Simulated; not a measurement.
**I(V) of Ni(111) / 5 layers graphene / Ni(111)**

How much leaks through the barrier in Ni(111) / 5 layers graphene / Ni(111)?

Calculated with an electronic-structure code; plane-wave DFT, PBE+D3(BJ), PAW files, collinear spin; relaxation of a short slab with its lowest layers held; PAW set soft_1, in the first sound run; inputs show where later runs differ.

## 1. Starting point

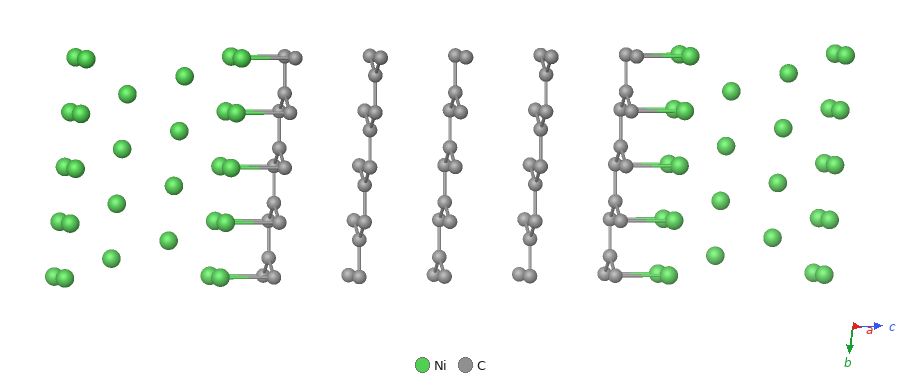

The cell as given, from the side, with the c axis across the page (nickel green, carbon grey). 1×4×1 cells are drawn. Bonds to atoms that aren't drawn are left out. Some periodic images of atoms are drawn too.

The cell holds 18 atoms: 8 Ni and 10 C. Its edges and angles: a = 2.492 Å, b = 2.492 Å, c = 44.807 Å, α = 90.0°, β = 90.0°, γ = 120.0°. It derives from C and Ni. Vacuum lies along c.

## 2. Relaxing the junction's middle

The distances at the junction aren't known in advance. A short slab of four layers a side finds them cheaply; its lowest layers are held. D3(BJ) dispersion is added in case the barrier binds weakly; it also acts between the metal's atoms, where it tends to overbind.

The input, input.yaml:

```yaml
crystal:
  lattice:
    - [2.4918442969, 0.0, 0.0]
    - [-1.2459221485, 2.1580004634, 0.0]
    - [0.0, 0.0, 44.8074940917]
  atoms:
    - { symbol: Ni, position: [0.0, 0.0, 0.1339061718], spin: 1.0 }
    - { symbol: Ni, position: [0.3333333333, 0.6666666667, 0.1793133607], spin: 1.0 }
    - { symbol: Ni, position: [0.6666666667, 0.3333333333, 0.2247205496], spin: 1.0 }
    - { symbol: Ni, position: [0.0, 0.0, 0.2701277385], spin: 1.0 }
    - { symbol: C, position: [0.0, 0.0, 0.3169948986] }
    - { symbol: C, position: [0.3333333333, 0.6666666667, 0.3169948986] }
    - { symbol: C, position: [0.0, 0.0, 0.3917591778] }
    - { symbol: C, position: [0.6666666667, 0.3333333333, 0.3917591778] }
    - { symbol: C, position: [0.0, 0.0, 0.4665234571] }
    - { symbol: C, position: [0.3333333333, 0.6666666667, 0.4665234571] }
    - { symbol: C, position: [0.0, 0.0, 0.5412877363] }
    - { symbol: C, position: [0.6666666667, 0.3333333333, 0.5412877363] }
    - { symbol: C, position: [0.0, 0.0, 0.6160520155] }
    - { symbol: C, position: [0.3333333333, 0.6666666667, 0.6160520155] }
    - { symbol: Ni, position: [0.0, 0.0, 0.6629191756], spin: 1.0 }
    - { symbol: Ni, position: [0.3333333333, 0.6666666667, 0.7083263645], spin: 1.0 }
    - { symbol: Ni, position: [0.6666666667, 0.3333333333, 0.7537335535], spin: 1.0 }
    - { symbol: Ni, position: [0.0, 0.0, 0.7991407424], spin: 1.0 }
magnetization:
  spin_polarized: true
kpoints:
  mp_grid: { grid: [12, 12, 1] }
hamiltonian:
  xc: pbe
  dispersion: d3bj
  pseudopotentials: { kind: paw, paw: { folder: soft_1 } }
scf:
  occupations: { method: fermi_dirac, width: 0.1 }
relax:
  f_tol: 0.03
  max_steps: 80
  constraints: [{ sites: [0, 1] }]
output:
  write_potential: true
  write_density: true
  volumetric_format: npy
```

Run with:

```sh
> dft run input.yaml --threads 4 --pin off --max-ram 15360MiB --backend cpu --events-out ev --progress --plain --runs-dir out
```

Numbers of over 12 decimals in the logs are rounded to 6 here.

The log of the run:

```text
Engine: dft, aarch64-unknown-linux-gnu
Pseudopotentials: kind: paw
Pseudopotential: Ni, paw, valence charge 18, recommended cutoff 420 eV (normal), soft_1/Ni.paw
Pseudopotential: C, paw, valence charge 4, recommended cutoff 420 eV (normal), soft_1/C.paw
Functional definition: PBE
  parameter kappa = 0.804
  parameter beta = 0.066725
  exchange = pbe_x(kappa = kappa, mu = beta*pi^2/3)
  correlation = pbe_c(beta = beta)
Crystal: 18 atoms, lattice volume = 240.948 Å³
Basis set: ecut = 420 eV, 4535 PW (Γ), exchange–correlation on 36×36×600 points (8 copies of the dense FFT grid, shifted against one another)
Bands: 116, of which v1, the nominal top of the filled ones, is band 92 counted from 1 (91 counted from 0)
Symmetry: 6 space group operations
Space group: P3m1 (ITA 156), of the structure as read, at distance tolerance 6.2e-5 Å
Magnetic group: BNS 156.49 (UNI 1279), of the structure as read, at distance tolerance 6.2e-5 Å
k-points: 19 of 144 (time reversal used)
Non-local potential: Ni, projectors of the file, l = 0: 3, l = 1: 2, l = 2: 3, l = 3: 1
Non-local potential: C, projectors of the file, l = 0: 2, l = 1: 2, l = 2: 1
PAW form: soft (Blöchl's): semilocal exchange-correlation on the pseudo side does not see the compensation charge
PAW one-centre angular grid: Ni, 590 points (default); XC on 64 Gauss nodes
PAW one-centre angular grid: C, 110 points (default); XC on 64 Gauss nodes
Starting moments: Σ|m| = 8 μB on 8 of 18 sites
Initial wavefunctions: pseudopotential atomic-orbital guess
Functional: x = pbe(κ = 0.804, μ = 0.219515), c = pbe(β = 0.066725)
SCF iter   1: F=—  HF=-49227.031487 eV  |F-HF|=—  |Δ(HF+E_count)|=         —  Δρ=4.47e-2 (↑3.95e-2 ↓4.47e-2)  dr2=1.73e1  dr2_m=1.31e-1  M=7.135 μB ∫|m|=7.606 μB  β_m=0.30  ethr=3.10e-3  ⟨swp⟩=7.0  Hψ=18253  notcnv=0  defer=149
Mixer restart at iter 1: flushing history
preconditioner: auto → LDOS  [metal: Δε(μ)=0.012 eV  Ē_g=9.660 eV  σ=0.100 eV  W_gap=0.03  n_scr=36 (ndim 8)  ℏωp=26.2 eV  f_vac=0.264  D(μ)=14.90/eV (n_scr^D=184)]
spin=Collinear: LDOS preconditioning applied to the charge; magnetization (m = ρ↑ − ρ↓) channel mixes plain (no charge-response kernel on spin).
SCF iter   2: F=—  HF=-49225.668003 eV  |F-HF|=—  |Δ(HF+E_count)|=    1.36e0  Δρ=2.54e-2 (↑2.54e-2 ↓2.52e-2)  dr2=8.57e0  dr2_m=6.08e-2  M=6.870 μB ∫|m|=7.449 μB  β_m=0.45  ethr=3.10e-3  ⟨swp⟩=2.4  Hψ=7841  notcnv=0  defer=352
SCF iter   3: F=—  HF=-49228.199944 eV  |F-HF|=—  |Δ(HF+E_count)|=    2.53e0  Δρ=1.62e-2 (↑1.62e-2 ↓1.33e-2)  dr2=3.57e0  dr2_m=5.84e-2  M=6.433 μB ∫|m|=7.198 μB  β_m=0.45  ethr=3.10e-3  ⟨swp⟩=2.8  Hψ=7365  notcnv=0  defer=349
SCF iter   4: F=—  HF=-49228.728279 eV  |F-HF|=—  |Δ(HF+E_count)|=   5.28e-1  Δρ=1.16e-2 (↑6.17e-3 ↓1.16e-2)  dr2=1.83e0  dr2_m=1.18e-1  M=5.911 μB ∫|m|=6.815 μB  β_m=0.51  ethr=1.94e-3  ⟨swp⟩=2.3  Hψ=5522  notcnv=0  defer=363
SCF iter   5: F=—  HF=-49229.130687 eV  |F-HF|=—  |Δ(HF+E_count)|=   4.02e-1  Δρ=7.69e-3 (↑5.96e-3 ↓7.69e-3)  dr2=3.57e-1  dr2_m=7.65e-2  M=5.477 μB ∫|m|=6.438 μB  β_m=0.63  ethr=9.96e-4  ⟨swp⟩=2.0  Hψ=4857  notcnv=0  defer=363
SCF iter   6: F=—  HF=-49229.219133 eV  |F-HF|=—  |Δ(HF+E_count)|=   8.84e-2  Δρ=5.67e-3 (↑3.65e-3 ↓5.67e-3)  dr2=8.15e-2  dr2_m=3.11e-2  M=5.083 μB ∫|m|=6.030 μB  β_m=0.68  ethr=1.94e-4  ⟨swp⟩=2.1  Hψ=7101  notcnv=0  defer=371
SCF iter   7: F=—  HF=-49229.234875 eV  |F-HF|=—  |Δ(HF+E_count)|=         —  Δρ=4.16e-3 (↑4.16e-3 ↓2.93e-3)  dr2=1.01e-1  dr2_m=1.22e-2  M=4.837 μB ∫|m|=5.716 μB  β_m=0.68  ethr=4.43e-5  ⟨swp⟩=2.2  Hψ=8436  notcnv=0  defer=376
SCF iter   8: F=—  HF=-49229.233607 eV  |F-HF|=—  |Δ(HF+E_count)|=   1.27e-3  Δρ=2.90e-3 (↑2.90e-3 ↓2.27e-3)  dr2=1.34e-1  dr2_m=4.21e-4  M=4.829 μB ∫|m|=5.670 μB  β_m=0.51  ethr=4.43e-5  ⟨swp⟩=2.0  Hψ=8386  notcnv=0  defer=384
SCF iter   9: F=—  HF=-49229.219433 eV  |F-HF|=—  |Δ(HF+E_count)|=   1.42e-2  Δρ=5.31e-4 (↑5.31e-4 ↓4.95e-4)  dr2=6.15e-3  dr2_m=1.80e-4  M=4.825 μB ∫|m|=5.663 μB  β_m=0.56  ethr=4.43e-5  ⟨swp⟩=2.0  Hψ=6366  notcnv=0  defer=381
SCF iter  10: F=—  HF=-49229.219394 eV  |F-HF|=—  |Δ(HF+E_count)|=   3.84e-5  Δρ=5.78e-4 (↑5.61e-4 ↓5.78e-4)  dr2=2.41e-3  dr2_m=2.92e-5  M=4.821 μB ∫|m|=5.653 μB  β_m=0.44  ethr=3.34e-6  ⟨swp⟩=2.0  Hψ=6372  notcnv=0  defer=379
SCF iter  11: F=—  HF=-49229.218863 eV  |F-HF|=—  |Δ(HF+E_count)|=   5.31e-4  Δρ=1.83e-4 (↑1.51e-4 ↓1.83e-4)  dr2=5.11e-4  dr2_m=2.67e-5  M=4.820 μB ∫|m|=5.650 μB  β_m=0.72  ethr=1.31e-6  ⟨swp⟩=2.0  Hψ=6101  notcnv=0  defer=378
SCF iter  12: F=—  HF=-49229.218932 eV  |F-HF|=—  |Δ(HF+E_count)|=   6.87e-5  Δρ=2.16e-4 (↑1.48e-4 ↓2.16e-4)  dr2=1.81e-4  dr2_m=1.21e-5  M=4.818 μB ∫|m|=5.646 μB  β_m=0.58  ethr=2.78e-7  ⟨swp⟩=2.0  Hψ=7017  notcnv=0  defer=378
SCF iter  13: F=—  HF=-49229.218905 eV  |F-HF|=—  |Δ(HF+E_count)|=   2.72e-5  Δρ=9.99e-5 (↑4.45e-5 ↓9.99e-5)  dr2=4.08e-5  dr2_m=2.84e-6  M=4.817 μB ∫|m|=5.641 μB  β_m=0.79  ethr=9.83e-8  ⟨swp⟩=2.0  Hψ=5873  notcnv=0  defer=378
SCF iter  14: F=—  HF=-49229.218904 eV  |F-HF|=—  |Δ(HF+E_count)|=   1.07e-6  Δρ=6.03e-5 (↑3.89e-5 ↓6.03e-5)  dr2=4.83e-5  dr2_m=7.99e-7  M=4.817 μB ∫|m|=5.641 μB  β_m=0.60  ethr=2.22e-8  ⟨swp⟩=2.1  Hψ=7306  notcnv=0  defer=378
SCF iter  15: F=—  HF=-49229.218900 eV  |F-HF|=—  |Δ(HF+E_count)|=   3.32e-6  Δρ=9.32e-5 (↑2.20e-5 ↓9.32e-5)  dr2=4.25e-4  dr2_m=3.08e-6  M=4.817 μB ∫|m|=5.640 μB  β_m=0.64  ethr=2.22e-8  ⟨swp⟩=2.0  Hψ=5807  notcnv=0  defer=378
SCF iter  16: F=-49229.218896 eV  HF=-49229.218900 eV  |F-HF|=3.62e-6  |Δ(HF+E_count)|=   4.70e-7  Δρ=1.11e-5 (↑5.93e-6 ↓1.11e-5)  dr2=3.81e-6  dr2_m=3.28e-8  M=4.817 μB ∫|m|=5.640 μB  ethr=1.22e-8  ⟨swp⟩=9.8  Hψ=34460  notcnv=0
SCF 1 converged in 16 iterations: F = -49229.218896 eV  dr2 = 3.81e-6
  greatest PAW one-centre occupation: 1.001 electrons in one spin orbital (limit 2), on the Ni atom at site 3 (counted from 0), in its partial waves of l = 1
relax step   1: F+E_penalty+E_count = -49229.21889613 eV  Δ(F+E_penalty+E_count) = +0.000e0 eV  max|allowed force component| = 2.616e-1 eV/Å  Δτ_max = 0.0000 Å  (16 SCF iters, dr2 threshold 2.25e-5 eV, accepted)
Initial density: handed on by an earlier stage of this run
Starting moments: Σ|m| = 8 μB on 8 of 18 sites; this step starts from the density that it was given
Initial wavefunctions: those handed on with the density
iter 1 solved again at ethr=2.14e-4 eV; its pass at ethr=3.10e-3 eV (dr2=3.94e-1 eV) is discarded
SCF iter   1: F=—  HF=-49229.323001 eV  |F-HF|=—  |Δ(HF+E_count)|=         —  Δρ=6.57e-3 (↑6.00e-3 ↓6.57e-3)  dr2=3.90e-1  dr2_m=7.75e-3  M=4.821 μB ∫|m|=5.639 μB  β_m=0.30  ethr=2.14e-4  ⟨swp⟩=1.2  Hψ=16416  notcnv=0  defer=341
[...]
SCF iter  13: F=—  HF=-49229.247191 eV  |F-HF|=—  |Δ(HF+E_count)|=   4.10e-9  Δρ=1.44e-6 (↑5.29e-7 ↓1.44e-6)  dr2=1.03e-7  dr2_m=7.17e-10  M=4.823 μB ∫|m|=5.636 μB  β_m=0.53  ethr=9.39e-12  ⟨swp⟩=2.0  Hψ=5309  notcnv=0  defer=405
SCF iter  14: F=—  HF=-49229.247191 eV  |F-HF|=—  |Δ(HF+E_count)|=   3.03e-9  Δρ=5.10e-6 (↑9.55e-7 ↓5.10e-6)  dr2=1.56e-6  dr2_m=9.62e-9  M=4.823 μB ∫|m|=5.636 μB  β_m=0.47  ethr=9.39e-12  ⟨swp⟩=7.8  Hψ=23824  notcnv=0
SCF iter  15: F=—  HF=-49229.247191 eV  |F-HF|=—  |Δ(HF+E_count)|=  8.59e-10  Δρ=3.75e-6 (↑6.48e-7 ↓3.75e-6)  dr2=8.35e-7  dr2_m=5.40e-9  M=4.823 μB ∫|m|=5.636 μB  β_m=0.41  ethr=9.39e-12  ⟨swp⟩=1.0  Hψ=4408  notcnv=0  defer=405
SCF iter  16: F=—  HF=-49229.247191 eV  |F-HF|=—  |Δ(HF+E_count)|=  6.04e-10  Δρ=2.92e-6 (↑4.81e-7 ↓2.92e-6)  dr2=5.50e-7  dr2_m=3.34e-9  M=4.823 μB ∫|m|=5.636 μB  β_m=0.48  ethr=9.39e-12  ⟨swp⟩=1.0  Hψ=4408  notcnv=0  defer=405
SCF iter  17: F=—  HF=-49229.247191 eV  |F-HF|=—  |Δ(HF+E_count)|=  2.47e-10  Δρ=1.74e-6 (↑3.20e-7 ↓1.74e-6)  dr2=1.67e-7  dr2_m=1.15e-9  M=4.823 μB ∫|m|=5.636 μB  β_m=0.70  ethr=9.39e-12  ⟨swp⟩=1.0  Hψ=4408  notcnv=0  defer=405
SCF iter  18: F=-49229.247191 eV  HF=-49229.247191 eV  |F-HF|=4.42e-8  |Δ(HF+E_count)|=  4.37e-11  Δρ=1.27e-6 (↑2.51e-7 ↓1.27e-6)  dr2=4.41e-8  dr2_m=5.86e-10  M=4.823 μB ∫|m|=5.636 μB  ethr=9.39e-12  ⟨swp⟩=6.9  Hψ=20479  notcnv=0
SCF 5 converged in 18 iterations: F = -49229.247191 eV  dr2 = 4.41e-8
relax step   5: F+E_penalty+E_count = -49229.24719056 eV  Δ(F+E_penalty+E_count) = -6.775e-4 eV  max|allowed force component| = 6.612e-3 eV/Å  Δτ_max = 0.0217 Å  (18 SCF iters, accepted)
NSCF: frozen V_eff on 19 k-points
the band table was solved once a step of the walk had ended and its energy, with any forces and stress, was formed, with the checks that follow a solve (23084 applications of the Hamiltonian). They found nothing against the state; the energy, forces and stress were not computed again (output.eigenvalues in the input reference)
WARN: The output density's exchange-correlation potential varies sharply where the density is thin. Do not read a vacuum level from v_tot or v_xc, or from such a field of the output density. On a cell that repeats whose density bears no net charge and no dipole along the vacuum's axis use v_es (v_loc + v_h of the components); under efield.dipole_correction with no amplitude use v_es + v_field, which holds any externa [...]
an SCF from antiferromagnetic starting moments (-1.00, -1.00, -1.00, -1.00, 0.00, 0.00, 0.00, 0.00, 0.00, 0.00, 0.00, 0.00, 0.00, 0.00, 1.00, 1.00, 1.00, 1.00 Bohr magnetons, atom by atom) was not made, so that it is not known whether that order lies lower: the deck asks for what bars it, or types moments that do (magnetization.spin_polarized, in the input reference, names some of the keys), or the run goes by scf.lower_state_search: light, the default, which as a rule tries one only behind a close that has lost an order of both signs, or on which an open d or half-filled 4f shell of a PAW file has lost a moment that was set nearer to Hund's than to what is left; [rest of the remark cut]
SCF converged after 18 iterations
Magnetization: 4.8227 μB (94.4113 up, 89.5887 down)
Absolute magnetization: 5.6438 μB (∫|ρ↑−ρ↓|, with the PAW one-centre terms)
Spin contamination: 0.0859 ħ² per cell (⟨S²⟩ above its minimum at these occupations)
Per-site moments (μB) at R_I (Å): [(0.686473, 1.027886), (0.698007, 1.012003), (0.649261, 1.012003), (0.537270, 0.871441), (-0.011702, 0.593450), (0.019665, 0.593450), (-0.000439002, 0.593450), (0.00035232, 0.593450), (0.00024524, 0.593450), (-0.000103955, 0.593450), (-0.000477941, 0.593450), (0.000275897, 0.593450), (-0.012355, 0.593453), (0.017683, 0.593453), (0.514805, 0.879014), (0.626687, 1.013168), (0.703736, 1.013168), (0.692027, 1.013835)]
Free energy (F): -49229.247191 eV
Harris-Foulkes:  -49229.247191 eV  (|F-HF|=4.42e-8)
Internal energy: -49228.776192 eV  (E = F + TS)
E sigma→0 (E₀):  -49229.011691 eV
Entropy (-TS):   -0.470998 eV (-26.167 meV/atom)
Fermi energy:    7.845471 eV
--- Per-component energies (eV) ---
  E_band       = -3818.786625
  E_kinetic    = 3595.598408
  E_local      = -265358.466671  (includes V_loc(G=0)·N_el)
  E_nonlocal   = -701.895671
  E_hartree    = 132630.667257
  E_xc         = -1369.438955
  E_vxc        = -1739.312008  (∫ρ·V_xc dr)
  E_paw        = -14257.871076  (= ΣΔE_a)
  E_vpaw       = -4876.079803  (= ΣTr[D̂ρ^β])
  E_aug_tail   = 0.007882  (compensation charges beyond the density's cutoff)
  E_ewald      = 96237.294338
  E_disp       = -4.671705  (pairwise vdW)
  E_smearing   = -0.470998  (= −TS)
  E_closure    = 0.000000  (closes the sum)
  Σ components = -49229.247191   (vs F -49229.247191, Δ=0.00e0)
--- Forces (eV/Å), atoms counted from 1 ---
  atom   1  Ni    -0.00000000     0.00000000     0.21929310
  atom   2  Ni     0.00000000     0.00000000    -0.20842944
  atom   3  Ni     0.00000000    -0.00000000     0.00106111
  atom   4  Ni     0.00000000     0.00000000     0.00017652
  atom   5  C      0.00000000     0.00000000    -0.00108528
  atom   6  C      0.00000000    -0.00000000     0.00250607
  atom   7  C     -0.00000000    -0.00000000    -0.00029025
  atom   8  C      0.00000000     0.00000000    -0.00094843
  atom   9  C      0.00000000     0.00000000    -0.00193381
  atom  10  C     -0.00000000    -0.00000000    -0.00227863
  atom  11  C     -0.00000000    -0.00000000    -0.00044187
  atom  12  C     -0.00000000     0.00000000    -0.00009691
  atom  13  C      0.00000000     0.00000000     0.00278342
  atom  14  C     -0.00000000    -0.00000000    -0.00661243
  atom  15  Ni     0.00000000     0.00000000    -0.00184193
  atom  16  Ni     0.00000000     0.00000000     0.00000514
  atom  17  Ni     0.00000000     0.00000000    -0.00181766
  atom  18  Ni    -0.00000000    -0.00000000    -0.00004255
  max |Σ_I F_I| component: 6.19e-6 eV/Å
--- Band table (eV; the first three rows and the last of 38) ---
  k-point 0 ↑: bands = [... 88 lower, 6.6488, 6.6488, 6.9831, 6.9831, 6.9932, 6.9932, 7.2071, 7.2071, ... 20 higher]
  k-point 1 ↑: bands = [... 88 lower, 6.6768, 6.6779, 6.7376, 6.7461, 6.9829, 6.9947, 7.1840, 7.1988, ... 20 higher]
  k-point 2 ↑: bands = [... 88 lower, 6.6965, 6.6978, 6.7767, 6.7886, 6.9833, 6.9979, 7.2213, 7.2375, ... 20 higher]
  k-point 18 ↓: bands = [... 88 lower, 7.8530, 7.8565, 7.8653, 7.9133, 7.9751, 8.0697, 8.1409, 8.4881, ... 20 higher]
--- Relaxed structure (5 steps of the walk, 5 accepted, 0 SCFs on fresh bases) ---
  F+E_penalty+E_count = -49229.24719056 eV   max|allowed force component| = 6.612e-3 eV/Å
  atoms:
    - { symbol: Ni, position: [-1.6447748512725936e-17, -1.5419764227449387e-17, 0.1339061718] }
    - { symbol: Ni, position: [0.333333, 0.666667, 0.179313] }
    - { symbol: Ni, position: [0.666667, 0.333333, 0.223664] }
    - { symbol: Ni, position: [-1.3871195226934977e-17, -1.5419764227449387e-17, 0.268192] }
    - { symbol: C, position: [-1.4244974669974015e-17, -1.541976422744939e-17, 0.315340] }
    - { symbol: C, position: [0.333333, 0.666667, 0.315351] }
    - { symbol: C, position: [-1.4149099495904984e-17, -1.541976422744938e-17, 0.390032] }
    - { symbol: C, position: [0.666667, 0.333333, 0.390023] }
    - { symbol: C, position: [-1.5591225292772437e-17, -1.5419764227449387e-17, 0.465880] }
    - { symbol: C, position: [0.333333, 0.666667, 0.465880] }
    - { symbol: C, position: [-1.6607441234332438e-17, -1.5419764227449428e-17, 0.541408] }
    - { symbol: C, position: [0.666667, 0.333333, 0.541418] }
    - { symbol: C, position: [-1.61130688875846e-17, -1.5419764227449397e-17, 0.615801] }
    - { symbol: C, position: [0.333333, 0.666667, 0.615708] }
    - { symbol: Ni, position: [-1.7032141124324387e-17, -1.54197642274494e-17, 0.663358] }
    - { symbol: Ni, position: [0.333333, 0.666667, 0.707937] }
    - { symbol: Ni, position: [0.666667, 0.333333, 0.752365] }
    - { symbol: Ni, position: [-1.3383506544429941e-17, -1.5419764227449394e-17, 0.796838] }
```

It took 5 min on 4 threads of Arm Neoverse V1, shared host; peak memory 1.4 GiB.

Step by step:

| step | energy less that of the first step (eV) | largest force component (eV/Å) |
| --- | --- | --- |
| 1 | 0.0000 | 0.2616 |
| 2 | -0.0166 | 0.1639 |
| 3 | -0.0266 | 0.0414 |
| 4 | -0.0276 | 0.0326 |
| 5 | -0.0283 | 0.0066 |

The run keeps the 6 symmetry operations that it works with, so distortions that break them were not tested.

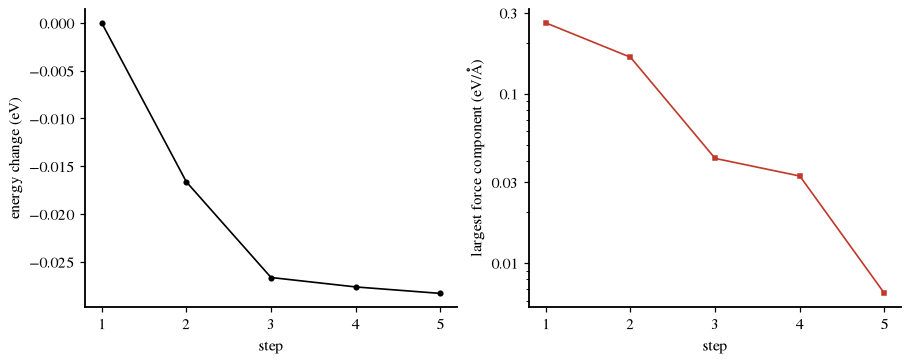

Energy and largest force along the relaxation.

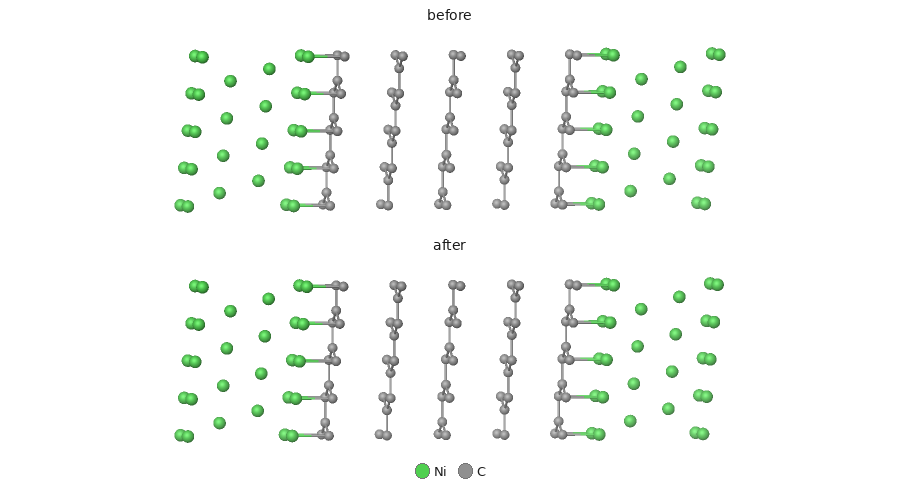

Before and after, at one scale. Bonds to atoms that aren't drawn are left out.

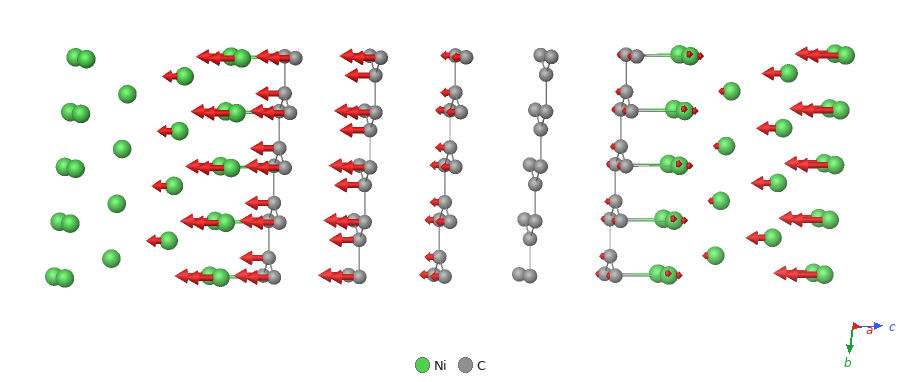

Displacements in the relaxation, exaggerated; the longest in the cell stands for 0.10 Å. Bonds to atoms that aren't drawn are left out. 1×4×1 cells are drawn. Some periodic images of atoms are drawn too.

The atoms that moved most (Å):

| atom | dx | dy | dz | length |
| --- | --- | --- | --- | --- |
| Ni18 | 0.000 | 0.000 | -0.103 | 0.103 |
| Ni4 | 0.000 | 0.000 | -0.087 | 0.087 |
| C8 | 0.000 | 0.000 | -0.078 | 0.078 |
| C7 | 0.000 | 0.000 | -0.077 | 0.077 |
| C5 | 0.000 | 0.000 | -0.074 | 0.074 |
| C6 | 0.000 | 0.000 | -0.074 | 0.074 |
| Ni17 | 0.000 | 0.000 | -0.061 | 0.061 |
| Ni3 | 0.000 | 0.000 | -0.047 | 0.047 |

Numbers from this step:

* free energy: -49229.2472 eV
* energy at zero smearing: -49229.0117 eV
* Fermi energy: 7.845 eV
* magnetization: 4.823 μB
* absolute magnetization: 5.644 μB

The largest force component on a free atom ends at 0.0066 eV/Å, under the tolerance of 0.03, after 5 steps.

(Part 1 of 3 ends here.)

[Logs are printed without paths, hosts, clocks, repeated set-up lines and the standing remarks that a program may print on its own settings, such as how far it seeks lower states.]

[Hosts, paths, dates, database ids (printed as entryN), source tags and the programs' standing remarks are cut or masked in the printed files.]
